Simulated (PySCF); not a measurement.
BAs (triplet)

```json
{"atom": "B", "x (Å)": "0.0000", "y (Å)": "0.0000", "z (Å)": "-1.6217"}
{"atom": "As", "x (Å)": "0.0000", "y (Å)": "0.0000", "z (Å)": "0.2383"}
```

The calculation used PBE0/cc-pVDZ(-PP), non-relativistic Hamiltonian with scalar-relativistic core potentials where named, at a bond length of 1.860 Å in PySCF 2.14.0.

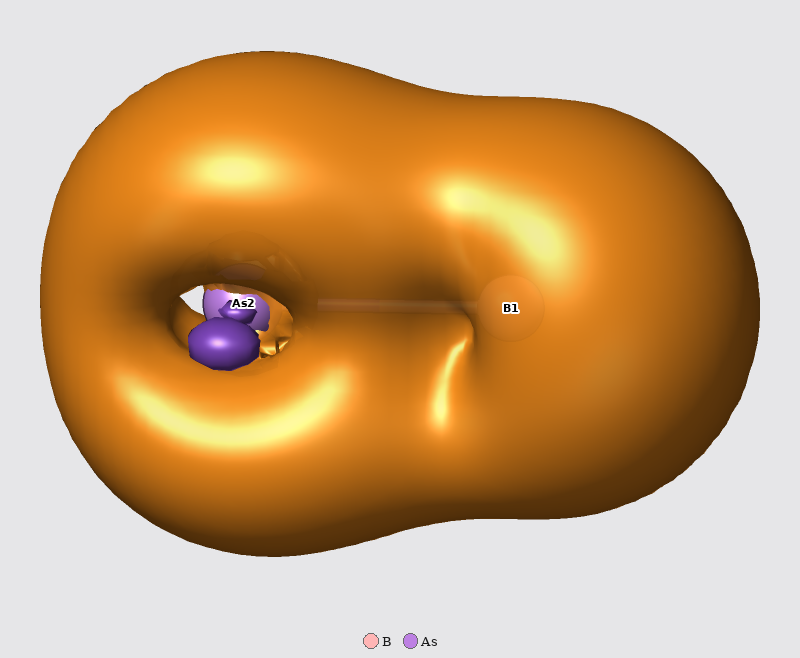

Figure 1. Isosurfaces of the spin density (α minus β) at +0.02 (orange) and −0.02 e/Å³ (purple), seen from one side.

Where is the unpaired spin?

The unpaired spin (2 electrons) lies mostly on B1 (about 1.1) and As2 (about 0.9), in electrons by Hirshfeld's partition.

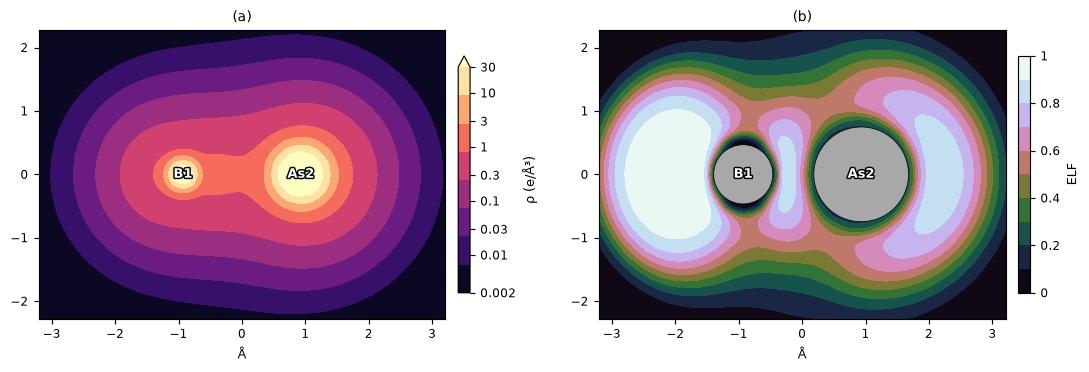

Figure 2. (a) total electron density; (b) ELF on a plane that holds the molecular axis. Grey discs cover the atomic cores in the ELF map.

What do the fields say about this system?

The section cuts through B and As sites.
B–As (1.86 Å): ρ at the midpoint is about 0.93 e/Å³; the ELF peaks at about 0.85 between the atoms (a covalent bond).
The ELF also peaks beside As2 and B1, away from the bonds: non-bonding electrons, paired or unpaired.

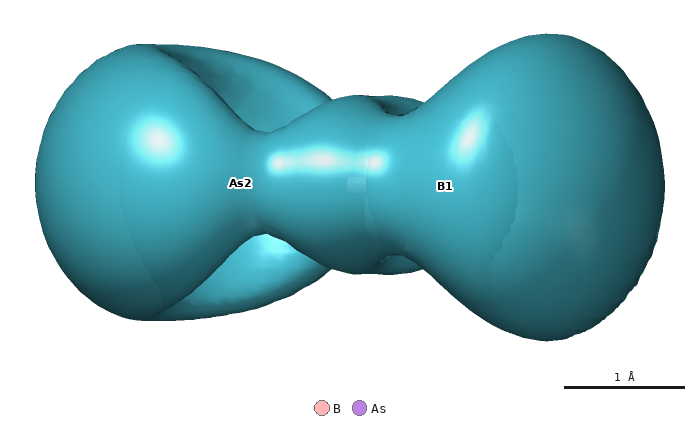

Figure 3. Isosurface of the electron localisation function at 0.75 (cyan), seen from one side. Only the valence region is drawn (cores and ρ < 0.01 e/Å³ removed).

Where are the electrons localised?

The ELF exceeds this value in one joined region spread over several atoms (As, B), in which their bonds and any lone pairs are merged.
